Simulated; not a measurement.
# YAuO3: a trial structure relaxed

Where does YAuO3 go from the start given, tetragonal perovskite type (P4mm, No. 99)?

Method: DFT PBE, scalar-relativistic, plane waves, PAW.

1 further run of the same task is left out (set aside as unsound or not needed).

## 1. The structure to begin with

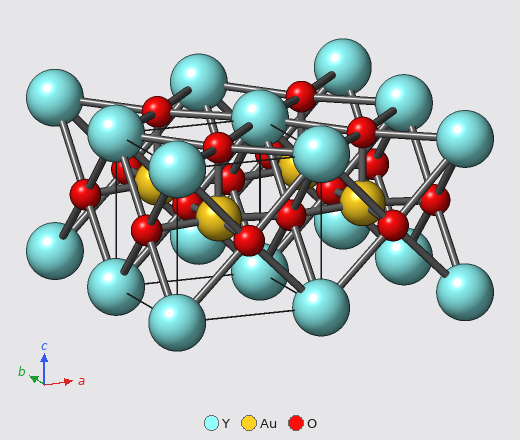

Start, viewed slightly off an axis; yttrium teal, gold amber, oxygen red. 2×2×1 cells are drawn. Atoms on the faces are drawn again on the opposite ones.

Structure file:

```
Y Au O
1.0
     3.86034    0.00000    0.00000
     0.00000    3.86034    0.00000
     0.00000    0.00000    3.90872
Y Au O
1 1 3
Direct
  0.00000 0.00000 0.00000
  0.50000 0.50000 0.51500
  0.50000 0.50000 0.97500
  0.00000 0.50000 0.48500
  0.50000 0.00000 0.48500
```

## 2. Quick check of gap, pressure and forces

input.yaml reads:

```yaml
crystal:
  lattice:
    - [3.8603425562, 0.0, 0.0]
    - [0.0, 3.8603425562, 0.0]
    - [0.0, 0.0, 3.9087177762]
  atoms:
    - { symbol: "Y", position: [0.0, 0.0, 0.0] }
    - { symbol: Au, position: [0.5, 0.5, 0.515] }
    - { symbol: O, position: [0.5, 0.5, 0.975] }
    - { symbol: O, position: [0.0, 0.5, 0.485] }
    - { symbol: O, position: [0.5, 0.0, 0.485] }
basis:
  ecutwfc: 420
kpoints:
  mp_grid: { grid: [6, 6, 6] }
hamiltonian:
  xc: pbe
scf:
  occupations: { method: gaussian, width: 0.1 }
  lower_state_search: "off"
output:
  forces: true
  stress: true
  eigenvalues: true
```

Launch:

```
$ dft run input.yaml --threads 1 --pin off --max-ram 2560MiB --backend cpu --events-out ev --progress --plain --runs-dir out
```

Standard output (excerpt; [...] marks lines left out):

```text
[...]
SCF converged after 9 iterations
Free energy (F): -18696.330424 eV
[...]
E sigma→0 (E₀):  -18696.324650 eV
Entropy (-TS):   -0.011547 eV (-2.309 meV/atom)
Fermi energy:    16.689096 eV
[...]
--- Forces (eV/Å), atoms counted from 1 ---
  atom   1  Y     -0.00000000     0.00000000     0.39638128
  atom   2  Au     0.00000000     0.00000000    -7.79709558
  atom   3  O     -0.00000000     0.00000000     7.63875992
  atom   4  O      0.00000000     0.00000000    -0.11903005
  atom   5  O     -0.00000000     0.00000000    -0.11903005
[...]
--- Stress (GPa, compression-positive) ---
       40.063896       0.000000      -0.000000
        0.000000      40.063896       0.000000
       -0.000000       0.000000      49.513097
  P = ⅓ Tr σ = 43.2136 GPa (432.136 kbar)
--- Band table (eV; the first three rows and the last of 40) ---
[...]
```

Wall time 7.1 s (1 thread of Arm Neoverse V1, shared host); peak memory 0.36 GiB.

From the probe: pressure 43.2 GPa, largest force 7.80 eV/Å, gap on this mesh none (metal). With stress or forces this large, a rough relaxation on a coarse mesh goes ahead of the careful one.

(Part 1 of 3 ends here.)
